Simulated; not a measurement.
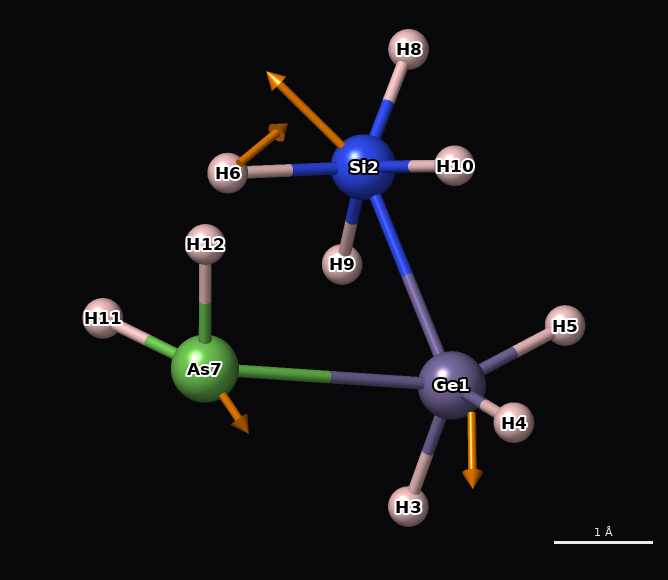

Arrows show the forces on the atoms, 0.4 Å of arrow for 1 eV/Å; forces under a tenth of the largest aren't drawn. Level of theory: PBE0-D4/def2-SVP.

Question: On which atom is the force largest, and how large is it?

Answer: On Si2: 2.76 eV/Å.

Question: Which bond do the forces act along most?

Answer: Ge1–Si2, now 2.471 Å: the forces push its atoms apart, so a first step downhill lengthens it.

List the force components in the frame of the picture (x right, y up, z towards the viewer), in eV/Å.

```tsv
atom	Fx	Fy	Fz
Ge1	0.03	−1.95	0.84
Si2	−1.96	1.94	0.16
H3	0.00	0.00	0.00
H4	0.01	0.00	0.00
H5	0.00	−0.01	0.00
H6	1.25	1.03	−1.09
As7	0.69	−1.03	0.10
H8	0.03	0.03	−0.02
H9	−0.01	0.01	0.02
H10	−0.02	−0.01	0.00
H11	0.01	0.00	−0.01
H12	0.00	0.00	0.00
```

The PBE0-D4/def2-SVP run behind this (12 atoms in its input) took 67 s of wall time on 8 threads of Arm Neoverse V2. The host was shared with other jobs. The program was a development build.
